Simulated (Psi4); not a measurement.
**Single-point calculation of BNH₃ClO**

The run: single-point calculation of BNH₃ClO. Method and program: MP2/def2-SVP, RHF (Psi4 1.11).

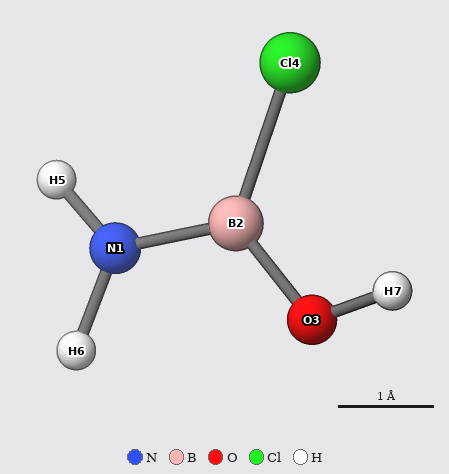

Figure 1. The input geometry (ball-and-stick view, seen at a tilt; atoms are numbered from 1 in the order of the input). Bond lengths as drawn: B–Cl 1.79 Å, B–N 1.39 Å, B–O 1.36 Å, H–N 1.00 to 1.16 Å and H–O 0.96 Å.

Input file (job.py)
```python
import psi4

psi4.set_memory(1600000000)
psi4.set_num_threads(1)
psi4.core.set_output_file('psi4.out', False)

mol = psi4.geometry("""
N     -0.568984     0.871844    -0.111599
B      0.012016    -0.392456    -0.180499
O      1.048116    -0.726956     0.635201
Cl    -0.618884    -1.581456    -1.357599
H     -1.333084     1.152944    -0.696299
H     -0.194300     1.671700     0.633400
H      1.361916    -1.621756     0.494301
symmetry c1
""")

psi4.set_options({
    'basis': 'def2-SVP',
    'num_frozen_docc': 8,
})

e, wfn = psi4.energy("mp2", return_wfn=True)
print(f'total energy {e:.8f} hartree = {e * 27.211386:.5f} eV')
```

Hardware: 1 thread of AMD EPYC (Zen 5), 32 GiB of memory available, shared host.

Run as:
```bash
python job.py
```

What the program printed
```
SCF Algorithm Type (re)set to DF.

   => Loading Basis Set <=

    Name: DEF2-SVP
    Role: ORBITAL
    Keyword: BASIS

         ---------------------------------------------------------
                                   SCF
                              RHF Reference
                        1 Threads,   1525 MiB Core
         ---------------------------------------------------------

  ==> Geometry <==

    Molecular point group: c1
    Full point group: C1

    Geometry (in Angstrom), charge = 0, multiplicity = 1:

       Center              X                  Y                   Z               Mass
    ------------   -----------------  -----------------  -----------------  -----------------
         N           -0.405956162106     1.603862343931     0.400160584392    14.003074004430
         B            0.175043837894     0.339562343931     0.331260584392    11.009305360000
         O            1.211143837894     0.005062343931     1.146960584392    15.994914619570
         CL          -0.455856162106    -0.849437656069    -0.845839415608    34.968852682000
         H           -1.170056162106     1.884962343931    -0.184539415608     1.007825032230
         H           -0.031272162106     2.403718343931     1.145159584392     1.007825032230
         H            1.524943837894    -0.889737656069     1.006060584392     1.007825032230

  Running in c1 symmetry.

  Rotational constants: A =      0.31970  B =      0.15469  C =      0.10425 [cm^-1]
  Rotational constants: A =   9584.45335  B =   4637.34860  C =   3125.23346 [MHz]
  Nuclear repulsion =  144.026909108329704

  Charge       = 0
  Multiplicity = 1
  Electrons    = 40
  Nalpha       = 20
  Nbeta        = 20

  ==> Algorithm <==

  SCF Algorithm Type is DF.
  DIIS enabled.
  MOM disabled.
  Fractional occupation disabled.
  Guess Type is SAD.
  Energy threshold   = 1.00e-08
  Density threshold  = 1.00e-08
  Integral threshold = 1.00e-12

  ==> Primary Basis <==

  Basis Set: DEF2-SVP
    Blend: DEF2-SVP
    Number of shells: 35
    Number of basis functions: 75
    Number of Cartesian functions: 79
    Spherical Harmonics?: true
    Max angular momentum: 2

   => Loading Basis Set <=

    Name: (DEF2-SVP AUX)
    Role: JKFIT
    Keyword: DF_BASIS_SCF

  ==> Integral Setup <==

  DFHelper Memory: AOs need 0.019 GiB; user supplied 1.118 GiB.
  SCF_SUBTYPE=INCORE selected. In-core MEM_DF algorithm will be used.
  Using in-core AOs.

  ==> MemDFJK: Density-Fitted J/K Matrices <==

    J tasked:                   Yes
    K tasked:                   Yes
    wK tasked:                   No
    Memory [MiB]:              1144
    Algorithm:                 Core
    Schwarz Cutoff:           1E-12
    Mask sparsity (%):       1.0667
    Fitting Condition:        1E-10

   => Auxiliary Basis Set <=

  Basis Set: (DEF2-SVP AUX)
    Blend: DEF2-UNIVERSAL-JKFIT
    Number of shells: 131
    Number of basis functions: 411
    Number of Cartesian functions: 490
    Spherical Harmonics?: true
    Max angular momentum: 4

  Minimum eigenvalue in the overlap matrix is 1.4656607263E-02.
  Reciprocal condition number of the overlap matrix is 3.0978101912E-03.
    Using symmetric orthogonalization.

  ==> Pre-Iterations <==

  SCF Guess: Superposition of Atomic Densities via on-the-fly atomic UHF (no occupation information).

   -------------------------
    Irrep   Nso     Nmo
   -------------------------
     A         75      75
   -------------------------
    Total      75      75
   -------------------------

  ==> Iterations <==

                           Total Energy        Delta E     RMS |[F,P]|

   @DF-RHF iter SAD:  -614.26794021905960   -6.14268e+02   0.00000e+00
   @DF-RHF iter   1:  -614.98620636342275   -7.18266e-01   7.20437e-03 DIIS/ADIIS
   @DF-RHF iter   2:  -615.08431180526134   -9.81054e-02   3.99911e-03 DIIS/ADIIS
   @DF-RHF iter   3:  -615.11833031068898   -3.40185e-02   4.78548e-04 DIIS/ADIIS
   @DF-RHF iter   4:  -615.11934003559111   -1.00972e-03   1.27442e-04 DIIS/ADIIS
   @DF-RHF iter   5:  -615.11940911057934   -6.90750e-05   3.91755e-05 DIIS
   @DF-RHF iter   6:  -615.11941562097161   -6.51039e-06   1.36295e-05 DIIS
   @DF-RHF iter   7:  -615.11941663665186   -1.01568e-06   2.85539e-06 DIIS
   @DF-RHF iter   8:  -615.11941670321414   -6.65623e-08   5.98120e-07 DIIS
   @DF-RHF iter   9:  -615.11941670563010   -2.41596e-09   1.22010e-07 DIIS
   @DF-RHF iter  10:  -615.11941670572105   -9.09495e-11   3.53547e-08 DIIS
   @DF-RHF iter  11:  -615.11941670572821   -7.16227e-12   1.01972e-08 DIIS
   @DF-RHF iter  12:  -615.11941670572992   -1.70530e-12   2.25782e-09 DIIS
  Energy and wave function converged.

  ==> Post-Iterations <==

    Orbital Energies [Eh]
    ---------------------

    Doubly Occupied:

       1A   -104.772910     2A    -20.563953     3A    -15.563979
       4A    -10.537204     5A     -8.011854     6A     -8.009533
       7A     -8.009454     8A     -7.675590     9A     -1.352974
      10A     -1.136687    11A     -1.077879    12A     -0.766782
      13A     -0.658668    14A     -0.644459    15A     -0.615678
      16A     -0.563551    17A     -0.513382    18A     -0.462883
      19A     -0.448701    20A     -0.419271

    Virtual:

      21A      0.167967    22A      0.198757    23A      0.218879
      24A      0.237926    25A      0.270000    26A      0.355564
      27A      0.391605    28A      0.412795    29A      0.468213
      30A      0.669514    31A      0.687713    32A      0.735387
      33A      0.796302    34A      0.857425    35A      0.916377
      36A      0.941915    37A      0.990636    38A      1.029931
      39A      1.040698    40A      1.043145    41A      1.063558
      42A      1.098756    43A      1.108012    44A      1.178144
      45A      1.248821    46A      1.307015    47A      1.326130
      48A      1.341513    49A      1.374474    50A      1.407137
      51A      1.469511    52A      1.555176    53A      1.558283
      54A      1.590903    55A      1.756221    56A      1.760734
      57A      1.800540    58A      1.945613    59A      1.981981
      60A      2.029121    61A      2.138665    62A      2.192108
      63A      2.451938    64A      2.531707    65A      2.610985
      66A      2.815280    67A      2.944299    68A      3.218832
      69A      3.269994    70A      3.368353    71A      3.400867
      72A      3.496391    73A      3.683622    74A      3.767545
      75A      4.144628

    Final Occupation by Irrep:
              A
    DOCC [    20 ]
    NA   [    20 ]
    NB   [    20 ]

  @DF-RHF Final Energy:  -615.11941670572992

   => Energetics <=

    Nuclear Repulsion Energy =            144.0269091083297042
    One-Electron Energy =               -1134.6818652842316624
    Two-Electron Energy =                 375.5355394701719547
    Total Energy =                       -615.1194167057299182

Computation Completed

Properties will be evaluated at   0.000000,   0.000000,   0.000000 [a0]

Properties computed using the SCF density matrix

 Multipole Moments:

 ------------------------------------------------------------------------------------
     Multipole            Electronic (a.u.)      Nuclear  (a.u.)        Total (a.u.)
 ------------------------------------------------------------------------------------

 L = 1.  Multiply by 2.5417464519 to convert [e a0] to [Debye]
 Dipole X            :         -0.5709757            0.5607526           -0.0102231
 Dipole Y            :         -3.2208814            3.6355491            0.4146678
 Dipole Z            :         -2.1136774            2.3064530            0.1927757
 Magnitude           :                                                    0.4574017

 ------------------------------------------------------------------------------------

	total time  =          1 seconds =       0.02 minutes

  //>>>>>>>>>>>>>>>>>>>>>>>>>>>>>>>>>>>//
  //               DFMP2               //
  //<<<<<<<<<<<<<<<<<<<<<<<<<<<<<<<<<<<//

   => Loading Basis Set <=

    Name: (DEF2-SVP AUX)
    Role: RIFIT
    Keyword: DF_BASIS_MP2

	 --------------------------------------------------------
	                          DF-MP2
	      2nd-Order Density-Fitted Moller-Plesset Theory
	              RMP2 Wavefunction,   1 Threads

	 --------------------------------------------------------

   => Auxiliary Basis Set <=

  Basis Set: (DEF2-SVP AUX)
    Blend: DEF2-SVP-RI
    Number of shells: 86
    Number of basis functions: 248
    Number of Cartesian functions: 283
    Spherical Harmonics?: true
    Max angular momentum: 3

	 --------------------------------------------------------
	                 NBF =    75, NAUX =   248
	 --------------------------------------------------------
	   CLASS    FOCC     OCC    AOCC    AVIR     VIR    FVIR
	   PAIRS       8      20      12      55      55       0
	 --------------------------------------------------------

	-----------------------------------------------------------
	 ==================> DF-MP2 Energies <====================
	-----------------------------------------------------------
	 Reference Energy          =    -615.1194167057299182 [Eh]
	 Singles Energy            =      -0.0000000000000000 [Eh]
	 Same-Spin Energy          =      -0.1506657325482064 [Eh]
	 Opposite-Spin Energy      =      -0.4225182186748774 [Eh]
	 Correlation Energy        =      -0.5731839512230839 [Eh]
	 Total Energy              =    -615.6926006569530045 [Eh]
	-----------------------------------------------------------
	 ================> DF-SCS-MP2 Energies <==================
	-----------------------------------------------------------
	 SCS Same-Spin Scale       =       0.3333333333333333 [-]
	 SCS Opposite-Spin Scale   =       1.2000000000000000 [-]
	 SCS Same-Spin Energy      =      -0.0502219108494021 [Eh]
	 SCS Opposite-Spin Energy  =      -0.5070218624098528 [Eh]
	 SCS Correlation Energy    =      -0.5572437732592550 [Eh]
	 SCS Total Energy          =    -615.6766604789892199 [Eh]
	-----------------------------------------------------------

	total time  =          0 seconds =       0.00 minutes
```

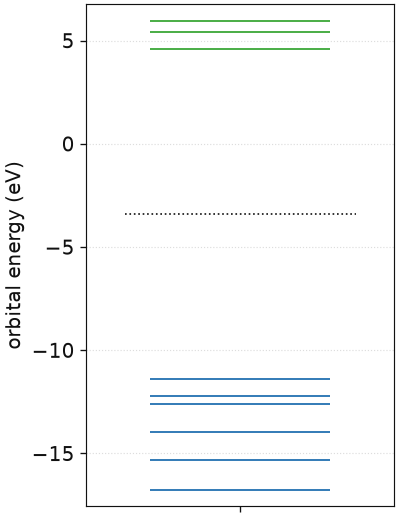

Figure 2. Orbital energies near the frontier (SCF reference); the dotted line parts filled from empty levels, and levels within 0.02 eV of each other stand side by side. Highest filled −11.41 eV, lowest empty 4.57 eV, 15.98 eV apart.

Results in brief

```json
{"quantity": "outcome", "value": "converged"}
{"quantity": "total energy", "value": "−615.692601 hartree"}
{"quantity": "SCF energy", "value": "−615.119417 hartree"}
{"quantity": "MP2 energy", "value": "−615.692601 hartree"}
{"quantity": "correlation energy", "value": "−0.573184 hartree"}
{"quantity": "basis functions", "value": "75"}
{"quantity": "HOMO of the SCF reference", "value": "−11.41 eV"}
{"quantity": "LUMO of the SCF reference", "value": "4.57 eV"}
{"quantity": "wall time", "value": "1.3 s"}
{"quantity": "peak memory", "value": "0.2 GiB"}
```
